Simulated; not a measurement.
# Nudged elastic band, with input and output: HfHCl$_{3}$F$_{2}$

The run: nudged elastic band of HfHCl$_{3}$F$_{2}$. Method and program: RHF/def2-SVP.

It belongs to a series of runs on one base structure; here: band between the two ends. Figures and captions count atoms from 1; the log counts them from 0 in places.

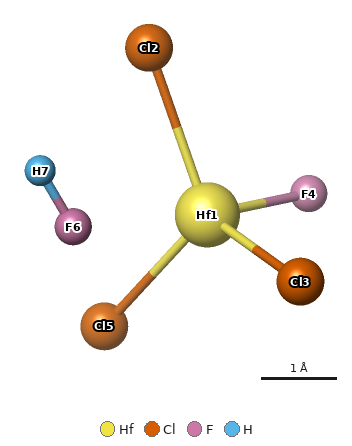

The starting structure (ball-and-stick view, seen at a tilt; atoms are numbered from 1 in the order of the input). Sticks mark near contacts. Bond lengths as drawn: Cl–Hf 2.37 to 2.40 Å, F–H 0.91 Å and F–Hf 1.89 Å.

Input
```yaml
crystal:
  periodic: [false, false, false]
  atoms:
    - { symbol: Hf, position_ang: [0.034292, -0.032451, 0.061014] }
    - { symbol: Cl, position_ang: [-0.156446, 0.334967, 2.427352] }
    - { symbol: Cl, position_ang: [2.16535, 0.33404, -0.917961] }
    - { symbol: F, position_ang: [-0.899734, 1.487753, -0.561843] }
    - { symbol: Cl, position_ang: [-1.288336, -1.768731, -0.871799] }
    - { symbol: F, position_ang: [1.203938, -1.9309, 1.068412] }
    - { symbol: H, position_ang: [1.256435, -1.991378, 1.977525] }
basis:
  gaussian: { orbitals: def2-SVP }
hamiltonian:
  xc: hf
neb:
  order_check: false
  images: 5
  f_tol: 0.05
  max_iterations: 60
  spring: 20.0
  final_atoms:
    - { symbol: Hf, position_ang: [0.4983609, -0.26393413, -0.32020978] }
    - { symbol: Cl, position_ang: [-0.69193297, -0.75269574, 2.6656455] }
    - { symbol: Cl, position_ang: [1.75196282, 0.20038145, -2.26819286] }
    - { symbol: F, position_ang: [-0.09449212, 1.45055477, 0.25777511] }
    - { symbol: Cl, position_ang: [-1.27284559, -1.69230895, -0.99701527] }
    - { symbol: F, position_ang: [1.76720912, -1.11599197, 0.83464224] }
    - { symbol: H, position_ang: [0.35723684, -1.39270542, 3.01005506] }
  initial_path:
    images:
      - { positions_ang: [[0.034292, -0.032451, 0.061014], [-0.156446, 0.334967, 2.427352], [2.16535, 0.33404, -0.917961], [-0.899734, 1.487753, -0.561843], [-1.288336, -1.768731, -0.871799], [1.203938, -1.9309, 1.068412], [1.256435, -1.991378, 1.977525]] }
      - { positions_ang: [[0.01981477, -0.01968791, 0.04518346], [-0.0939063, 0.20881751, 2.57917313], [2.22863419, 0.23397608, -0.89818111], [-0.91973723, 1.53425876, -0.57613328], [-1.25770066, -1.85998402, -0.86266987], [1.2028655, -1.88943823, 0.94042436], [1.13552873, -1.7746422, 1.9549033]] }
      - { positions_ang: [[0.00533753, -0.00692482, 0.02935292], [-0.03136659, 0.08266802, 2.73099427], [2.29191838, 0.13391217, -0.87840122], [-0.93974046, 1.58076453, -0.59042356], [-1.22706532, -1.95123704, -0.85354074], [1.20179299, -1.84797646, 0.81243673], [1.01462246, -1.5579064, 1.93228161]] }
      - { positions_ang: [[-0.0091397, 0.00583827, 0.01352238], [0.03117311, -0.04348147, 2.8828154], [2.35520257, 0.03384825, -0.85862133], [-0.95974368, 1.62727029, -0.60471384], [-1.19642999, -2.04249006, -0.84441162], [1.20072049, -1.80651469, 0.68444909], [0.89371619, -1.34117059, 1.90965991]] }
      - { positions_ang: [[0.16002717, -0.08408586, -0.09772167], [-0.20986225, -0.27988623, 2.81042543], [2.15412266, 0.08935932, -1.32847851], [-0.6713265, 1.56836512, -0.31721752], [-1.22190186, -1.92576302, -0.8952795], [1.38955004, -1.57634045, 0.73451348], [0.71488974, -1.35834887, 2.2764583]] }
      - { positions_ang: [[0.32919404, -0.17401, -0.20896572], [-0.45089761, -0.51629099, 2.73803547], [1.95304274, 0.14487038, -1.79833569], [-0.38290931, 1.50945994, -0.0297212], [-1.24737372, -1.80903599, -0.94614739], [1.57837958, -1.34616621, 0.78457786], [0.53606329, -1.37552715, 2.64325668]] }
      - { positions_ang: [[0.4983609, -0.26393413, -0.32020978], [-0.69193297, -0.75269574, 2.6656455], [1.75196282, 0.20038145, -2.26819286], [-0.09449212, 1.45055477, 0.25777511], [-1.27284559, -1.69230895, -0.99701527], [1.76720912, -1.11599197, 0.83464224], [0.35723684, -1.39270542, 3.01005506]] }
```

Launched with:
```bash
dft run input.yaml --threads 2 --pin off --max-ram 3072MiB --backend cpu --events-out ev --progress --plain --runs-dir out
```

Log
```
Engine: dft, x86_64-unknown-linux-gnu
Functional definition: HF
  exchange = exact_x
  correlation = 0
1192 factors; integrals over basis functions are off by at most 2.7e-4 eV
mean field evaluation 1: about -44219.4041 eV, gradient 4.3e1 eV
mean field evaluation 2: about -44219.5181 eV, gradient 4.3e1 eV
mean field evaluation 4: about -44223.6958 eV, gradient 2.9e0 eV
mean field evaluation 8: about -44223.7380 eV, gradient 2.3e-1 eV
mean field -44223.73819144 eV, -1625.1924026089 hartree, gradient 2.0e-5 eV, S^2 0.000000; 0 other end points of the search recorded, 0 dependent functions left out
the calculation of the forces begins
reference -44223.73819144 eV, -1625.1924026089 hartree; 41, 41 occupied and 78, 78 virtual orbitals, 1192 factors
1198 factors; integrals over basis functions are off by at most 6.2e-4 eV
mean field evaluation 16: about -44218.9506 eV, gradient 4.7e1 eV
mean field -44223.69555605 eV, -1625.1908357875 hartree, gradient 8.0e-5 eV, S^2 0.000000; 0 other end points of the search recorded, 0 dependent functions left out
[... from here on the field's lines of each further geometry are left out, up to the last ...]
NEB iter   1: max|band force component| = 5.455e0 eV/Å  barrier→ = 3.5749 eV  barrier← = 3.5323 eV  Δτ_max = 0.2000 Å  (265 SCF iters)
NEB iter   2: max|band force component| = 3.985e0 eV/Å  barrier→ = 2.4161 eV  barrier← = 2.3735 eV  Δτ_max = 0.2000 Å  (201 SCF iters)
NEB iter   3: max|band force component| = 3.455e0 eV/Å  barrier→ = 1.4805 eV  barrier← = 1.4379 eV  Δτ_max = 0.1984 Å  (186 SCF iters)
NEB iter   4: max|band force component| = 2.954e0 eV/Å  barrier→ = 1.3380 eV  barrier← = 1.2954 eV  Δτ_max = 0.1969 Å  (193 SCF iters)
NEB iter   5: max|band force component| = 1.373e0 eV/Å  barrier→ = 0.8397 eV  barrier← = 0.7970 eV  Δτ_max = 0.1743 Å  (185 SCF iters)
NEB iter   6: max|band force component| = 8.071e-1 eV/Å  barrier→ = 0.7132 eV  barrier← = 0.6706 eV  Δτ_max = 0.1997 Å  (186 SCF iters)
NEB iter   7: max|band force component| = 7.034e-1 eV/Å  barrier→ = 0.5874 eV  barrier← = 0.5447 eV  CI = image 2  Δτ_max = 0.1466 Å  (188 SCF iters)
NEB iter   8: max|band force component| = 5.482e-1 eV/Å  barrier→ = 0.8304 eV  barrier← = 0.7877 eV  CI = image 2  Δτ_max = 0.0672 Å  (194 SCF iters)
NEB iter   9: max|band force component| = 2.600e-1 eV/Å  barrier→ = 0.8538 eV  barrier← = 0.8111 eV  CI = image 2  Δτ_max = 0.0397 Å  (188 SCF iters)
NEB iter  10: max|band force component| = 1.370e-1 eV/Å  barrier→ = 0.8559 eV  barrier← = 0.8133 eV  CI = image 2  Δτ_max = 0.0119 Å  (188 SCF iters)
NEB iter  11: max|band force component| = 6.341e-2 eV/Å  barrier→ = 0.8541 eV  barrier← = 0.8115 eV  CI = image 2  Δτ_max = 0.0072 Å  (171 SCF iters)
the calculation of the forces begins
reference -44223.65728995 eV, -1625.1894295341 hartree; 41, 41 occupied and 78, 78 virtual orbitals, 1198 factors
1194 factors; integrals over basis functions are off by at most 7.3e-4 eV
mean field -44222.88455764 eV, -1625.1610321455 hartree, gradient 1.1e-5 eV, S^2 0.000000; 1 other end points of the search recorded, 0 dependent functions left out
the calculation of the forces begins
reference -44222.88455764 eV, -1625.1610321455 hartree; 41, 41 occupied and 78, 78 virtual orbitals, 1194 factors
NEB iter  12: max|band force component| = 2.700e-2 eV/Å  barrier→ = 0.8536 eV  barrier← = 0.8110 eV  CI = image 2  Δτ_max = 0.0000 Å  (347 SCF iters)
```

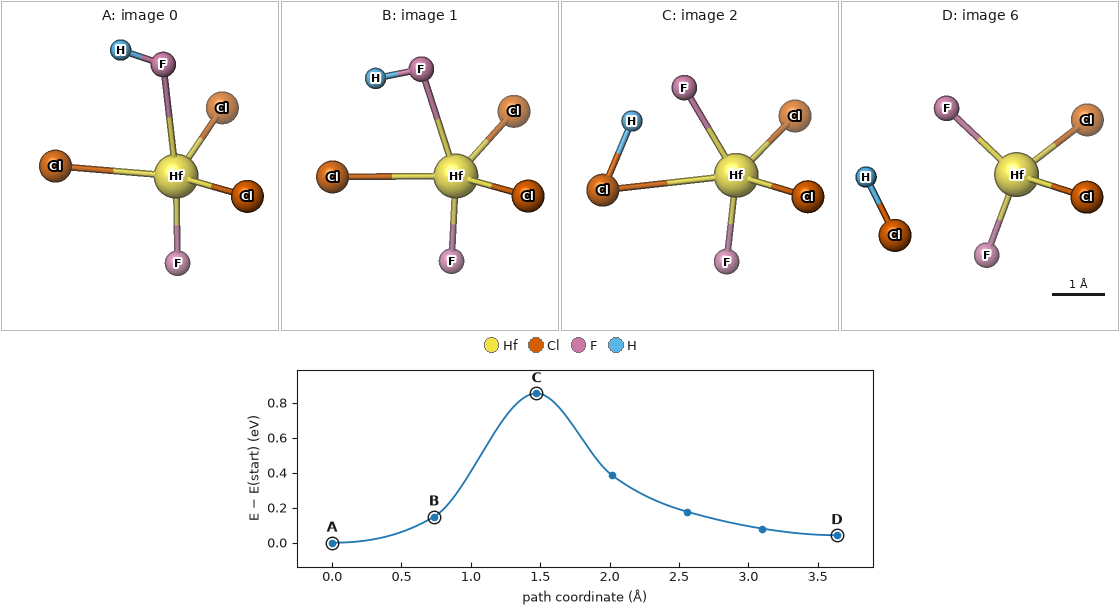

Images of the last band (counted from 0; ball-and-stick, seen at a tilt) above the energy along the path; the line is a cubic interpolation that uses the forces. The highest image is number 2, 0.854 eV above the start and 0.811 eV above the end (the climbing image); the end lies 0.043 eV above the start. The path is 3.64 Å long. The band converged in 12 iterations.

```
Total energy: -44222.88455764 eV, -1625.1610321455 hartree
Atom 0 at     0.232646    -0.315966    -0.053824 Å, force     0.009275    -0.012024     0.015703 eV/Å
Atom 1 at    -0.186815    -0.151599     2.596661 Å, force     0.006848     0.001486    -0.003178 eV/Å
Atom 2 at     2.091408     0.165418    -1.423294 Å, force     0.007241     0.001305    -0.000137 eV/Å
Atom 3 at    -0.641447     1.368325    -0.112727 Å, force    -0.005219     0.003401    -0.004339 eV/Å
Atom 4 at    -1.254829    -1.788702    -1.126143 Å, force     0.000554    -0.004431    -0.000031 eV/Å
Atom 5 at     1.306059    -1.655739     1.155763 Å, force    -0.027076     0.024287    -0.013004 eV/Å
Atom 6 at     0.768477    -1.188437     2.146263 Å, force     0.008377    -0.014024     0.004986 eV/Å
Dipole moment:     0.092767    -0.172591     0.356708 e Å
this run last wrote the band of iteration 12 to [file]
```

The last band as extended XYZ (Å, eV, eV/Å)
```
7
Properties=species:S:1:pos:R:3:forces:R:3 image=0 energy=-44223.73819
Hf    0.0343   -0.0325    0.0610    0.0144  -0.0227   0.0133
Cl   -0.1564    0.3350    2.4274   -0.0051   0.0080  -0.0011
Cl    2.1654    0.3340   -0.9180   -0.0028   0.0043  -0.0044
F    -0.8997    1.4878   -0.5618   -0.0067   0.0109  -0.0031
Cl   -1.2883   -1.7687   -0.8718   -0.0023   0.0043  -0.0038
F     1.2039   -1.9309    1.0684    0.0049  -0.0077   0.0050
H     1.2564   -1.9914    1.9775   -0.0024   0.0029  -0.0059
7
Properties=species:S:1:pos:R:3:forces:R:3 image=1 energy=-44223.58866
Hf    0.0992   -0.1443    0.0357   -0.0924   0.1129   0.0623
Cl   -0.2393    0.0551    2.4694   -0.0447   0.1604  -0.0937
Cl    2.0980    0.1897   -1.2003    0.0082   0.0082   0.1510
F    -0.7618    1.4971   -0.3092   -0.0912   0.0779  -0.1566
Cl   -1.2675   -1.7499   -1.0278    0.0029   0.0020   0.0751
F     1.3180   -1.8060    1.1724    0.0121  -0.0915   0.0241
H     1.0689   -1.6083    2.0425    0.2052  -0.2700  -0.0623
7
Properties=species:S:1:pos:R:3:forces:R:3 image=2 energy=-44222.88456
Hf    0.2326   -0.3160   -0.0538    0.0093  -0.0120   0.0157
Cl   -0.1868   -0.1516    2.5967    0.0068   0.0015  -0.0032
Cl    2.0914    0.1654   -1.4233    0.0072   0.0013  -0.0001
F    -0.6414    1.3683   -0.1127   -0.0052   0.0034  -0.0043
Cl   -1.2548   -1.7887   -1.1261    0.0006  -0.0044   0.0000
F     1.3061   -1.6557    1.1558   -0.0271   0.0243  -0.0130
H     0.7685   -1.1884    2.1463    0.0084  -0.0140   0.0050
7
Properties=species:S:1:pos:R:3:forces:R:3 image=3 energy=-44223.35050
Hf    0.3071   -0.3869   -0.1728    0.0947  -0.0790  -0.1387
Cl   -0.2152   -0.1412    2.6632   -0.0355  -0.0192   0.0827
Cl    2.0962    0.1870   -1.5947    0.0135   0.0470  -0.1934
F    -0.5803    1.3062   -0.0415    0.0802  -0.0643   0.1075
Cl   -1.2786   -1.8222   -1.1681   -0.0276  -0.0144  -0.0721
F     1.3426   -1.6118    0.9574    0.0330   0.0411  -0.2515
H     0.6436   -1.0978    2.5392   -0.1583   0.0887   0.4655
7
Properties=species:S:1:pos:R:3:forces:R:3 image=4 energy=-44223.56041
Hf    0.3695   -0.3797   -0.2706    0.0290  -0.0010  -0.0455
Cl   -0.3382   -0.2684    2.7281   -0.0629  -0.0358   0.0233
Cl    2.0051    0.2284   -1.8607   -0.0310  -0.0045  -0.1210
F    -0.4449    1.3117    0.0883    0.0664  -0.0025   0.0345
Cl   -1.2883   -1.7814   -1.2110    0.0015   0.0030  -0.0126
F     1.4560   -1.5032    0.8626    0.0484   0.0535  -0.0261
H     0.5562   -1.1741    2.8460   -0.0514  -0.0126   0.1474
7
Properties=species:S:1:pos:R:3:forces:R:3 image=5 energy=-44223.65729
Hf    0.4351   -0.3297   -0.3171    0.0158   0.0116  -0.0143
Cl   -0.5212   -0.4978    2.7432   -0.0461  -0.0421   0.0006
Cl    1.8801    0.2373   -2.0968   -0.0250  -0.0156  -0.0589
F    -0.2787    1.3650    0.1853    0.0457   0.0123   0.0112
Cl   -1.2765   -1.7490   -1.1379    0.0020   0.0011   0.0232
F     1.6168   -1.3096    0.8363    0.0366   0.0451   0.0035
H     0.4599   -1.2829    2.9697   -0.0290  -0.0122   0.0348
7
Properties=species:S:1:pos:R:3:forces:R:3 image=6 energy=-44223.69556
Hf    0.4984   -0.2639   -0.3202    0.0023   0.0006   0.0011
Cl   -0.6919   -0.7527    2.6656    0.0011   0.0011  -0.0006
Cl    1.7520    0.2004   -2.2682    0.0000   0.0002   0.0009
F    -0.0945    1.4506    0.2578   -0.0008   0.0012  -0.0006
Cl   -1.2728   -1.6923   -0.9970   -0.0020  -0.0018  -0.0002
F     1.7672   -1.1160    0.8346    0.0006   0.0000  -0.0011
H     0.3572   -1.3927    3.0101   -0.0011  -0.0013   0.0005
```

Key numbers

- outcome: converged
- highest image above the start: 0.854 eV
- highest image above the end: 0.811 eV
- hardware: 2 threads of Intel Xeon (Sapphire Rapids), 32 GiB of memory available, shared host
- wall time: 2.7 min (CPU time 5 min)
- peak memory: 0.31 GiB

Notes

Whether the highest image is a saddle point, and of what order, was not checked.
